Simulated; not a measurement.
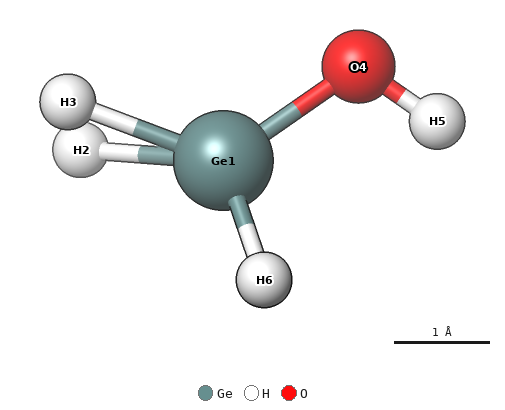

Figure 1. The structure as given in the input (ball-and-stick view, seen at a tilt; atoms are numbered from 1 in the order of the input). Sticks mark near contacts.

Run report: GeH₄O, geometry relaxation

System: GeH₄O.
Method: RKS B3LYP-D4/def2-SVP.

The input holds or restrains some coordinates. It belongs to a series of runs on one base structure; here: pulled along the bonds that form and break, towards end A. Figures and captions count atoms from 1; the log counts them from 0 in places.

**Input file**
```yaml
crystal:
  periodic: [false, false, false]
  atoms:
    - { symbol: Ge, position_ang: [0.0, 0.0, 0.0] }
    - { symbol: H, position_ang: [1.0763, 0.0, 1.3798] }
    - { symbol: H, position_ang: [1.6596, 0.0, 0.5553] }
    - { symbol: O, position_ang: [-0.8337, 1.4443, -0.5894] }
    - { symbol: H, position_ang: [-1.7915, 1.2136, -0.8118] }
    - { symbol: H, position_ang: [-0.73, -1.2648, -0.5162] }
basis:
  gaussian: { orbitals: def2-SVP }
hamiltonian:
  xc: b3lyp
  dispersion: d4
relax:
  f_tol: 0.15
  max_steps: 25
  restrain:
    - { distance: [1, 2], at: 1.86, k: 30.0 }
    - { distance: [0, 1], at: 1.55, k: 30.0 }
    - { distance: [0, 2], at: 1.55, k: 30.0 }
```

Machine: 1 thread of Arm Neoverse V1, 24 GiB of memory available, shared host.

Launched with:
```bash
dft run input.yaml --threads 1 --pin off --max-ram 2048MiB --backend cpu --events-out ev --progress --plain --runs-dir out
```

**Log**
```
The last accepted step is kept in [file] (removed where the run ends without a failure and the disk answers)
Engine: dft, aarch64-unknown-linux-gnu
Functional definition: B3LYP
  parameter a0 = 0.2
  parameter ax = 0.72
  parameter ac = 0.81
  exchange = (1 - a0 - ax)*slater_x + ax*b88_x + a0*exact_x
  correlation = (1 - ac)*vwn_rpa_c + ac*lyp_c
701 factors; integrals over basis functions are off by at most 3.9e-4 eV
mean field evaluation 1: about -58614.4014 eV, gradient 5.1e1 eV
mean field evaluation 2: about -58589.6596 eV, gradient 1.2e2 eV
mean field evaluation 4: about -58618.5913 eV, gradient 6.9e0 eV
mean field evaluation 8: about -58618.7453 eV, gradient 7.7e-2 eV
mean field evaluation 16: about -58618.7454 eV, gradient 6.0e-5 eV
mean field -58618.74535989 eV, -2154.1991587632 hartree, gradient 6.0e-5 eV, S^2 0.000000; 0 other end points of the search recorded, 0 dependent functions left out
the calculation of the forces begins
reference -58618.74556317 eV, -2154.1991662337 hartree; 22, 22 occupied and 44, 44 virtual orbitals, 701 factors
relax step   1: F+E_penalty+E_count = -58618.85790673 eV  Δ(F+E_penalty+E_count) = +0.000e0 eV  max|allowed force component| = 3.374e0 eV/Å  E_restraint = 12.03809692 eV  max|allowed force component, restraints' pulls added| = 2.610e1 eV/Å  Δτ_max = 0.0000 Å  (25 SCF iters, accepted)
  distance H 1 - H 2 = 1.0100 Å
  distance Ge 0 - H 1 = 1.7499 Å
  distance Ge 0 - H 2 = 1.7500 Å
these checks for a lower state are left out or cut short: starts, cluster_reference, orbital_swaps, neighbouring_geometries, increment
701 factors; integrals over basis functions are off by at most 5.9e-4 eV
mean field -58620.26262922 eV, -2154.2549173829 hartree, gradient 3.5e-5 eV, S^2 0.000000; 0 other end points of the search recorded, 0 dependent functions left out
[... from here on the field's lines of each further geometry are left out, up to the last ...]
relax step   2: F+E_penalty+E_count = -58620.37048407 eV  Δ(F+E_penalty+E_count) = -1.513e0 eV  max|allowed force component| = 3.327e0 eV/Å  E_restraint = 3.99461729 eV  max|allowed force component, restraints' pulls added| = 1.589e1 eV/Å  Δτ_max = 0.1950 Å  (28 SCF iters, accepted)
relax step   3: F+E_penalty+E_count = -58621.66479103 eV  Δ(F+E_penalty+E_count) = -1.294e0 eV  max|allowed force component| = 2.395e0 eV/Å  E_restraint = 0.37201828 eV  max|allowed force component, restraints' pulls added| = 5.677e0 eV/Å  Δτ_max = 0.1949 Å  (27 SCF iters, accepted)
relax step   4: F+E_penalty+E_count = -58622.48717238 eV  Δ(F+E_penalty+E_count) = -8.224e-1 eV  max|allowed force component| = 1.701e0 eV/Å  E_restraint = 0.02864566 eV  max|allowed force component, restraints' pulls added| = 8.424e-1 eV/Å  Δτ_max = 0.1904 Å  (26 SCF iters, accepted)
relax step   5: F+E_penalty+E_count = -58622.59004167 eV  Δ(F+E_penalty+E_count) = -1.029e-1 eV  max|allowed force component| = 1.610e0 eV/Å  E_restraint = 0.07622940 eV  max|allowed force component, restraints' pulls added| = 2.008e-1 eV/Å  Δτ_max = 0.0528 Å  (24 SCF iters, accepted)
relax step   6: F+E_penalty+E_count = -58622.59707623 eV  Δ(F+E_penalty+E_count) = -7.035e-3 eV  max|allowed force component| = 1.599e0 eV/Å  E_restraint = 0.07890552 eV  max|allowed force component, restraints' pulls added| = 4.976e-1 eV/Å  Δτ_max = 0.0633 Å  (23 SCF iters, accepted)
relax step   7: F+E_penalty+E_count = -58622.52251906 eV  Δ(F+E_penalty+E_count) = +7.456e-2 eV  max|allowed force component| = 2.856e0 eV/Å  E_restraint = 0.09558314 eV  max|allowed force component, restraints' pulls added| = 2.856e0 eV/Å  Δτ_max = 0.1989 Å  (29 SCF iters, rejected (line search))
relax step   8: F+E_penalty+E_count = -58622.61387464 eV  Δ(F+E_penalty+E_count) = -1.680e-2 eV  max|allowed force component| = 1.562e0 eV/Å  E_restraint = 0.08603938 eV  max|allowed force component, restraints' pulls added| = 1.778e-1 eV/Å  Δτ_max = 0.0995 Å  (27 SCF iters, accepted)
relax step   9: F+E_penalty+E_count = -58622.59715449 eV  Δ(F+E_penalty+E_count) = +1.672e-2 eV  max|allowed force component| = 1.536e0 eV/Å  E_restraint = 0.08572089 eV  max|allowed force component, restraints' pulls added| = 1.393e0 eV/Å  Δτ_max = 0.0978 Å  (27 SCF iters, rejected (line search))
the calculation of the forces begins
reference -58622.50616846 eV, -2154.3373659292 hartree; 22, 22 occupied and 44, 44 virtual orbitals, 701 factors
relax step  10: F+E_penalty+E_count = -58622.61363477 eV  Δ(F+E_penalty+E_count) = +2.399e-4 eV  max|allowed force component| = 1.557e0 eV/Å  E_restraint = 0.08282295 eV  max|allowed force component, restraints' pulls added| = 9.611e-2 eV/Å  Δτ_max = 0.0489 Å  (23 SCF iters, accepted)
  distance H 1 - H 2 = 1.9268 Å
  distance Ge 0 - H 1 = 1.5288 Å
  distance Ge 0 - H 2 = 1.5254 Å
```

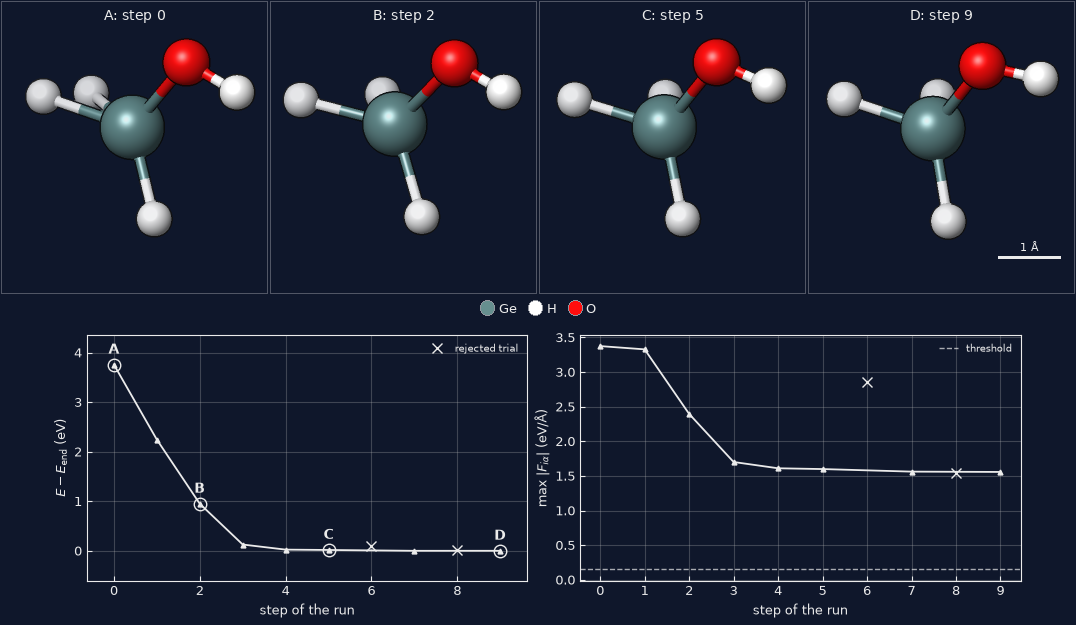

Figure 2. Frames of the restrained relaxation (ball-and-stick view, seen at a tilt) above the curves, on which the letters mark them (the first geometry is step 0 here and step 1 in the log).

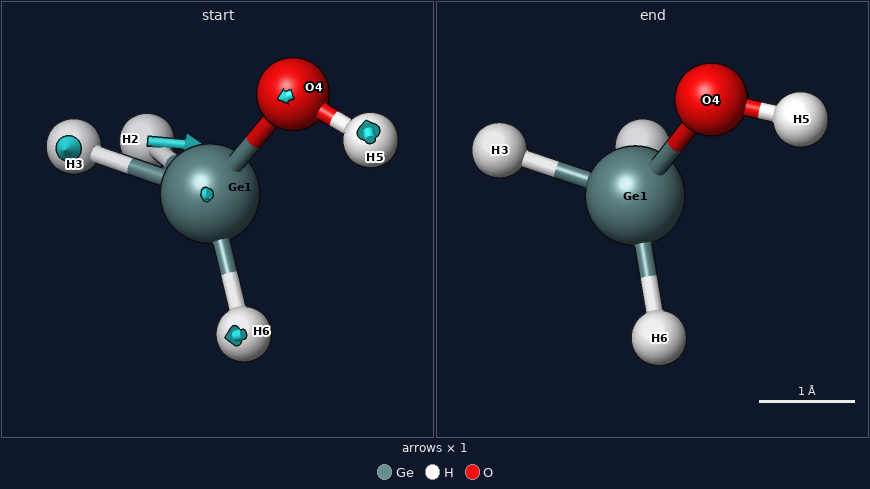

Figure 3. Before (left) and after (right) the restrained relaxation, at one scale (ball-and-stick view, seen at a tilt). The teal arrows give the displacements, at true length. The largest move after the best rigid fit is that of H2, 0.64 Å. By element the largest moves are H 0.64 Å, O 0.19 Å, Ge 0.15 Å. Among the contacts that change: Ge1–H2 1.750 → 1.529 Å, O4–H5 1.010 → 0.968 Å, Ge1–O4 1.769 → 1.786 Å, Ge1–H6 1.549 → 1.534 Å. Among the angles that change: H2–Ge1–H3 33.5° → 78.2°, H3–Ge1–O4 123.6° → 110.5°, H2–Ge1–O4 123.5° → 115.7°. Over 9 geometry steps the energy falls by 3.756 eV. Largest force component: 3.4 eV/Å at the start, 1.6 eV/Å at the end. The line search rejected the trial steps at points 6, 8 (counted from 0) and went back. (Atoms are counted from 1 in the order of the input.)

```
701 factors; integrals over basis functions are off by at most 1.0e-3 eV
mean field -58622.50595831 eV, -2154.3373582060 hartree, gradient 2.8e-5 eV, S^2 0.000000; 1 other end points of the search recorded, 0 dependent functions left out
the calculation of the forces begins
reference -58622.50616846 eV, -2154.3373659292 hartree; 22, 22 occupied and 44, 44 virtual orbitals, 701 factors
Total energy: -58622.61384493 eV, -2154.3413229662 hartree
Atom 0 at     0.115685    -0.065442     0.065612 Å, force     0.892462     0.114313     0.593841 eV/Å
Atom 1 at     0.462844     0.052417     1.549809 Å, force    -1.359725    -0.085821     0.969316 eV/Å
Atom 2 at     1.632326     0.091180     0.018946 Å, force     0.469632    -0.034725    -1.557233 eV/Å
Atom 3 at    -0.681520     1.358958    -0.658129 Å, force    -0.096114    -0.018239    -0.007905 eV/Å
Atom 4 at    -1.642896     1.339991    -0.546204 Å, force     0.088633     0.019919     0.006098 eV/Å
Atom 5 at    -0.505739    -1.384004    -0.412334 Å, force     0.005111     0.004554    -0.004116 eV/Å
Dipole moment:    -0.306158    -0.224072     0.049011 e Å
```

**Trajectory as extended XYZ (Å, eV, eV/Å), 10 frames, from step=1 to step=10**
```
6
Properties=species:S:1:pos:R:3:forces:R:3 step=1 energy=-58618.85791
Ge    0.0000    0.0000    0.0000    2.2406  -1.2488   1.1940
H     1.0763    0.0000    1.3798   -3.0759  -0.0084   1.4771
H     1.6596    0.0000    0.5553   -0.1356   0.1712  -3.3744
O    -0.8337    1.4443   -0.5894   -1.5139   0.6686  -0.5641
H    -1.7915    1.2136   -0.8118    1.7669   0.3420   0.7224
H    -0.7300   -1.2648   -0.5162    0.7179   0.0754   0.5449
6
Properties=species:S:1:pos:R:3:forces:R:3 step=2 energy=-58620.37048
Ge    0.0686   -0.0015    0.0452    1.9564  -0.5099   1.4234
H     0.9204   -0.0001    1.4968   -3.1812   0.0205   0.8989
H     1.7138    0.0022    0.3704   -0.3995   0.1876  -3.3273
O    -0.8300    1.4383   -0.5859   -0.5092  -0.2210  -0.0085
H    -1.7767    1.2130   -0.8034    1.3752   0.1290   0.4860
H    -0.7154   -1.2587   -0.5054    0.7583   0.3939   0.5274
6
Properties=species:S:1:pos:R:3:forces:R:3 step=3 energy=-58621.66479
Ge    0.1387   -0.0028    0.1065    0.5917  -0.1661   0.5047
H     0.7569   -0.0003    1.5950   -2.3408   0.0539   0.4804
H     1.7506    0.0086    0.1791   -0.4776   0.2017  -2.3952
O    -0.8186    1.4205   -0.5744    0.4928  -0.4739   0.4399
H    -1.7523    1.2087   -0.7967    0.8577  -0.1438   0.3401
H    -0.6947   -1.2416   -0.4918    0.8762   0.5283   0.6301
6
Properties=species:S:1:pos:R:3:forces:R:3 step=4 energy=-58622.48717
Ge    0.1220   -0.0312    0.1108    0.8283   0.2745   0.4130
H     0.5892    0.0051    1.5842   -1.5392  -0.0467   0.8147
H     1.6678    0.0642    0.0169    0.0394   0.0395  -1.7009
O    -0.7422    1.4367   -0.5147    0.2237  -0.5072   0.2166
H    -1.6551    1.2194   -0.7637    0.2171   0.0465   0.0963
H    -0.6010   -1.3011   -0.4157    0.2306   0.1934   0.1603
6
Properties=species:S:1:pos:R:3:forces:R:3 step=5 energy=-58622.59004
Ge    0.1169   -0.0374    0.1008    0.9085   0.1495   0.5425
H     0.5394    0.0145    1.5693   -1.3618  -0.0703   1.0181
H     1.6363    0.0752   -0.0107    0.4051   0.0190  -1.6102
O    -0.7106    1.4271   -0.5168   -0.0294  -0.2008   0.0176
H    -1.6351    1.2313   -0.7261    0.0598   0.1031   0.0303
H    -0.5661   -1.3176   -0.3988    0.0178  -0.0004   0.0017
6
Properties=species:S:1:pos:R:3:forces:R:3 step=6 energy=-58622.59708
Ge    0.1182   -0.0443    0.0898    0.8866   0.0978   0.5552
H     0.5164    0.0237    1.5639   -1.3585  -0.0726   1.0147
H     1.6366    0.0820   -0.0007    0.4295   0.0059  -1.5989
O    -0.6990    1.4060   -0.5626    0.4976  -0.0201   0.0654
H    -1.6388    1.2594   -0.6695   -0.4841  -0.0104  -0.0366
H    -0.5528   -1.3337   -0.4032    0.0290  -0.0007   0.0002
6
Properties=species:S:1:pos:R:3:forces:R:3 step=7 energy=-58622.52252 accepted=F
Ge    0.1232   -0.0672    0.0569    0.9436  -0.0775   0.6607
H     0.4434    0.0541    1.5478   -1.3587  -0.0616   0.9297
H     1.6366    0.0989    0.0287    0.5390  -0.0816  -1.5235
O    -0.6522    1.3421   -0.7038   -2.8563   0.1872   0.5046
H    -1.6656    1.3509   -0.4949    2.6877   0.0335  -0.5755
H    -0.5047   -1.3857   -0.4169    0.0447   0.0001   0.0040
6
Properties=species:S:1:pos:R:3:forces:R:3 step=8 energy=-58622.61388
Ge    0.1157   -0.0606    0.0752    0.9072   0.0875   0.5935
H     0.4801    0.0470    1.5553   -1.3518  -0.0970   0.9923
H     1.6320    0.0856    0.0098    0.4714  -0.0212  -1.5619
O    -0.6815    1.3744   -0.6225   -0.1778   0.0104  -0.0481
H    -1.6483    1.3169   -0.5889    0.1540   0.0239   0.0219
H    -0.5172   -1.3701   -0.4112   -0.0030  -0.0037   0.0023
6
Properties=species:S:1:pos:R:3:forces:R:3 step=9 energy=-58622.59715 accepted=F
Ge    0.1153   -0.0742    0.0583    0.9234   0.0970   0.6347
H     0.4459    0.0625    1.5459   -1.3628  -0.0960   0.9355
H     1.6309    0.0945    0.0246    0.4870  -0.0620  -1.5355
O    -0.6716    1.3419   -0.6881   -1.3930   0.0871   0.1950
H    -1.6505    1.3707   -0.5073    1.3456  -0.0398  -0.2307
H    -0.4893   -1.4023   -0.4157   -0.0003   0.0137   0.0011
6
Properties=species:S:1:pos:R:3:forces:R:3 step=10 energy=-58622.61364
Ge    0.1157   -0.0654    0.0656    0.8925   0.1143   0.5938
H     0.4628    0.0524    1.5498   -1.3597  -0.0858   0.9693
H     1.6323    0.0912    0.0189    0.4696  -0.0347  -1.5572
O    -0.6815    1.3590   -0.6581   -0.0961  -0.0182  -0.0079
H    -1.6429    1.3400   -0.5462    0.0886   0.0199   0.0061
H    -0.5057   -1.3840   -0.4123    0.0051   0.0046  -0.0041
```

**Key numbers**

```tsv
quantity	value
outcome	converged under the restraints of the input
total energy	−58622.6138 eV
mean-field energy	−58622.5062 eV
largest force (length of the vector) at the end, held atoms and coordinates included	1.672 eV/Å
wall time	20 s
peak memory	0.12 GiB
```
